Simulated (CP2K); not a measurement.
# Core excitations of aminoacetaldehyde at the O K edge

The O K edge of one free molecule of aminoacetaldehyde (C₂H₅NO), computed by linear-response time-dependent DFT in CP2K (PBE with 45 % exact exchange, aug-cc-pVDZ basis) at a relaxed geometry; the core level is corrected by the GW2X method. Each line is drawn as a Gaussian of 0.6 eV full width. The dashed line marks the ionisation threshold.

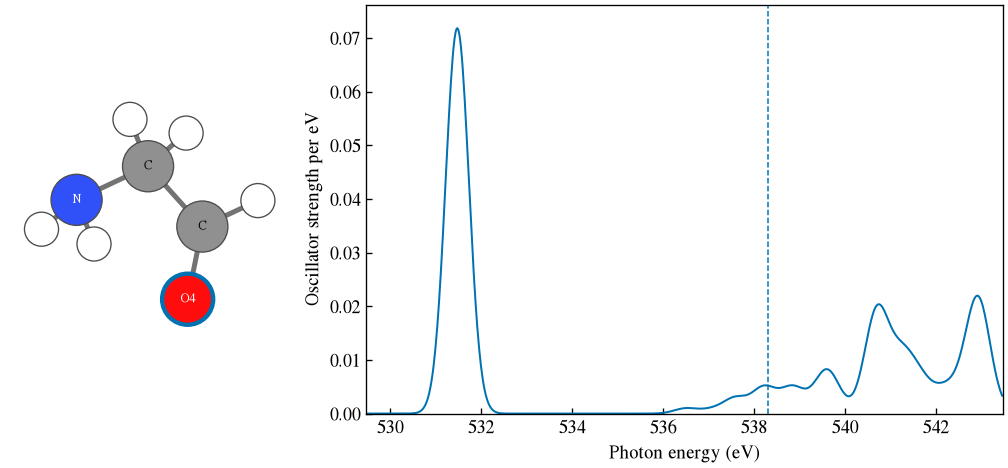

The first maximum lies at 531.5 eV, 6.8 eV below the threshold at 538.3 eV. Vibrations and relativity are left out; lines and thresholds can be off by up to about 3 eV. Past the threshold the finite basis replaces the continuum by separate lines, which shouldn't be read one by one.

Run time: 14 s on 2 threads of Arm Neoverse V1, shared host (CP2K, core-level spectrum, PBEh(45%), all-electron, C2H5NO, 9 atoms, basis aug-cc-pVDZ).
